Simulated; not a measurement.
# CHAlP (quartet): inputs that go wrong at a displaced geometry (v2)

2 inputs are run for CHAlP (quartet) as typed; the log has to tell whether the result can be used and what must change.

Method: the settings change from run to run; program: unnamed code, Gaussian basis.

26 further runs of the same task are left out: 13 that didn't finish, 13 set aside as unsound or not needed.

### 1 What is computed

The geometry is a PBE0/def2-TZVP stationary point (not a proven minimum) with its atoms shifted at random (size 0.100 Å).

4 atoms, charge 0, spin multiplicity 4.

Atoms are counted from 1 here; the program's logs count them from 0.

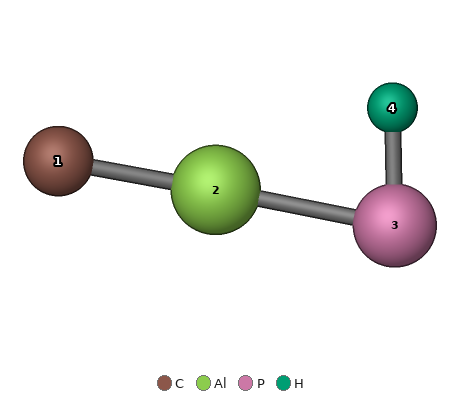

The geometry (carbon brown, aluminium green, phosphorus pink, hydrogen teal); atoms are numbered from 1 in the order of the file.

Geometry (Å):

```xyz
4
charge 0, multiplicity 4
C     0.10127    0.04841    2.53497
Al   -0.06361    0.00894    0.65019
P     0.01301   -0.06883   -1.50830
H     0.09612    1.29895   -1.26202
```

### 2 Attempt 1

in.yaml reads:

```yaml
crystal:
  periodic: [false, false, false]
  atoms:
    - {symbol: C, position_ang: [0.101267, 0.048409, 2.534974]}
    - {symbol: Al, position_ang: [-0.063607, 0.008939, 0.650187]}
    - {symbol: P, position_ang: [0.013013, -0.068828, -1.508303]}
    - {symbol: H, position_ang: [0.096121, 1.298948, -1.262022]}
basis:
  gaussian: {orbitals: 6-31G}
magnetization: {spin_polarized: false, initial_magnetization: 3}
correlation: {method: fic_mrcisd_q_relaxed, electrons: outside_noble_gas, active_space: {window: {electrons: 9, orbitals: 6}}}
multiplicity: 3
```

Run with:

```console
$ dft run in.yaml --threads 1 --pin off --events-out ev --progress --plain --max-ram 2393MiB
```

The program printed:

```text
Error: YAML parse error: error: line 12 column 1: unknown field `multiplicity`, expected one of crystal, accuracy, basis, kpoints, hamiltonian, magnetization, projection, total_charge, correlation, batch, efield, external_charges, scf, relax, neb, saddle, md, ramp, phonons, dielectric, real_time, elastic, magnetic_configurations, gw, evaluate, workflow, output, checkpoint, execution
  --> <input>:12:1
   |
10 | magnetization: {spin_polarized: false, initial_magnetization: 3}
11 | correlation: {method: fic_mrcisd_q_relaxed, electrons: outside_no…
12 | multiplicity: 3
   | ^ unknown field `multiplicity`, expected one of crystal, accuracy, basis, kpoints, hamiltonian, magnetization, projection, total_charge, correlation, batch, efield, external_charges, scf, relax, neb, saddle, md, ramp, phonons, dielectric, real_time, elastic, magnetic_configurations, gw, evaluate, workflow, output, checkpoint, execution
```

It took 0.03 s on 1 thread of Arm Neoverse V1, shared host.

**Diagnosis.** The run was refused. The input holds a key that the program doesn't read here. Cure: remove it or spell it as the reference does.

### 3 Attempt 2

in.yaml reads:

```yaml
crystal:
  periodic: [false, false, false]
  atoms:
    - {symbol: C, position_ang: [0.101267, 0.048409, 2.534974]}
    - {symbol: Al, position_ang: [-0.063607, 0.008939, 0.650187]}
    - {symbol: P, position_ang: [0.013013, -0.068828, -1.508303]}
    - {symbol: H, position_ang: [0.096121, 1.298948, -1.262022]}
basis:
  gaussian: {orbitals: cc-pVDZ}
magnetization: {spin_polarized: false, initial_magnetization: 3}
correlation: {method: dmrg, electrons: valence}
accuracy: high
output: {forces: true}
```

Same command.

The program printed:

```text
Error: YAML parse error: error: line 11 column 23: unknown variant `dmrg`, expected one of mp2, rpa, ccsd, ccsd_t, bccd, bccd_t, ccsdt, ccsdt_q, ccsdt_q_b, ccsdtq, fci, sc_nevpt2, fic_nevpt4_sd, fic_mrcisd_q, fic_mrcisd_q_relaxed
  --> <input>:11:23
   |
 9 |   gaussian: {orbitals: cc-pVDZ}
10 | magnetization: {spin_polarized: false, initial_magnetization: 3}
11 | correlation: {method: dmrg, electrons: valence}
   |                       ^ unknown variant `dmrg`, expected one of mp2, rpa, ccsd, ccsd_t, bccd, bccd_t, ccsdt, ccsdt_q, ccsdt_q_b, ccsdtq, fci, sc_nevpt2, fic_nevpt4_sd, fic_mrcisd_q, fic_mrcisd_q_relaxed
12 | accuracy: high
13 | output: {forces: true}
   |
```

Run time: 0.03 s. Hardware: 1 thread of Arm Neoverse V1, shared host.

What is wrong: The run was refused. The method's name isn't one that the program knows. Cure: name one from the list in the message.

### 4 Summary

| attempt | level | ended | cause | time |
| --- | --- | --- | --- | --- |
| 1 | MRCISD+Q(relaxed)(9,6)/6-31G | refused | the input holds a key that the program doesn't read here | 0.03 s |
| 2 | 'dmrg'/cc-pVDZ | refused | the method's name isn't one that the program knows | 0.03 s |

2 refused.
